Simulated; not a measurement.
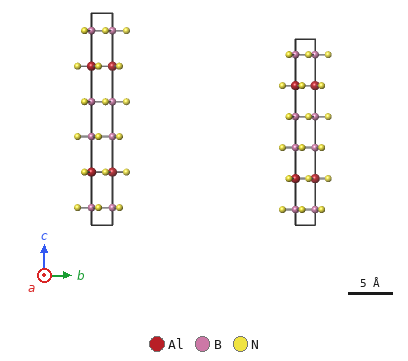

Two geometries of crystalline AlB2N3 (a generated structure, set up in P6_3/mmc) (coarse preliminary run), drawn at one scale. One is the start of a relaxation, the other its converged end. Style: ball-and-stick. Shown: the cell of the calculation, along the a axis.

Computed with DFT PBE, scalar-relativistic, plane waves, PAW. Settings: plane-wave cutoff 420 eV; k-point mesh 6 × 6 × 1; occupations gaussian; smearing width 0.1 eV; no spin polarisation; cell and atoms relaxed; force threshold 0.04 eV/Å; at most 70 steps.

Q: Which of the two is the end point?

A: The left one is the relaxed one. Over 8 accepted moves (11 points after the start) the energy falls by 283 meV per atom. Largest force component: 0.023 eV/Å at the start, 0.0053 eV/Å at the end. The pressure goes from 46.08 to 0.05 GPa. The SCF was repeated 3 times at an unchanged geometry on a basis and grid sized afresh for the cell, which shifted the energy by 12.8 meV per atom at most. The largest moves relative to the cell, 0.026 Å, are those of B and N atoms. Largest moves by element: N 0.026 Å, B 0.026 Å. Al stays in place. The volume changes by +30.1 %, with a = b 2.591 → 2.768 Å (+6.8 %), c 21.297 → 24.268 Å (+14.0 %). Some distances before and after: B–N 1.496 → 1.598 Å, Al–N 1.496 → 1.598 Å. The space group stays P6_3/mmc (No. 194).

Limits of the set-up: without a dispersion correction the spacing of layers or molecules that only dispersion holds together is unreliable.

Run time: the PBE cell relaxation behind this (12 atoms in its input) took 38 s of wall time on one thread of Arm Neoverse V1, with a peak memory of 0.39 GiB. Launch command: `dft run input.yaml --threads 1 --pin off --max-ram 2560MiB --backend cpu --events-out ev --progress --plain --runs-dir out`. The host was shared, so the time is rough. The program was a development build.
